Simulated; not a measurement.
## How methods differ on CH5P (SMILES C=[PH3])

CH5P has 7 atoms, charge 0, and is taken as a singlet. As SMILES, `C=[PH3]`. The coordinates come from a GFN2-xTB relaxation.

Each level gives the electronic atomisation energy (eV). The values are calculated. Electronic energies at fixed atoms, without zero-point motion or spin-orbit coupling.

```csv
level,kind,program,value (eV),less FCI/STO-3G,CPU time (all runs)
PBE/STO-3G,GGA,unnamed code,25.61,+5.09,1.6 s
revPBE/STO-3G,GGA,unnamed code,24.90,+4.38,1.6 s
BHLYP/STO-3G,global hybrid,unnamed code,23.89,+3.37,1.4 s
CAM-B3LYP/STO-3G,range-separated hybrid,unnamed code,25.06,+4.54,1.7 s
HSE06/STO-3G,range-separated hybrid,unnamed code,24.79,+4.27,2 s
wB97M-V/STO-3G,range-separated hybrid,unnamed code,25.68,+5.16,20 s
MP2/STO-3G,perturbation theory,unnamed code,19.74,-0.78,0.16 s
CCSDTQ/STO-3G,coupled cluster or CI,unnamed code,20.52,0.00,5.1 s
FCI/STO-3G,exact in the basis,unnamed code,20.52,0.00,10 s
```

FCI/STO-3G is exact within its basis and frozen core, so for wave-function methods in that basis the difference is their error; functionals converge differently with the basis, so for them it is only a difference. The values span 19.74 to 25.68 eV. All rows use very small basis sets, so none should be taken for the real molecule's value. In so small a basis fixed costs decide the times, and correlated methods can beat functionals. Times are those of the runs behind each value, whatever else they computed, on shared processors: orders of magnitude only.

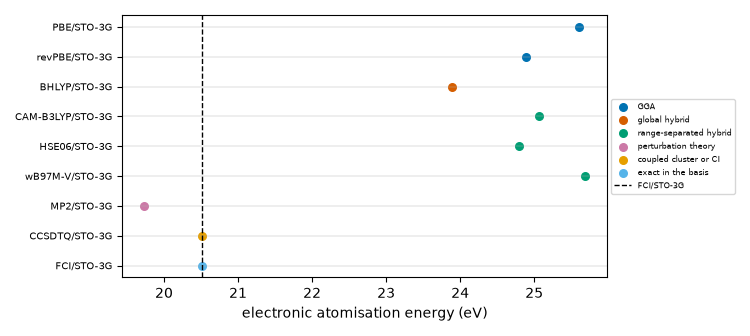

The values of the table, level by level.

Hardware for the timed runs behind this: one thread of Arm Neoverse V2. The hosts were shared, and the program was a development build.
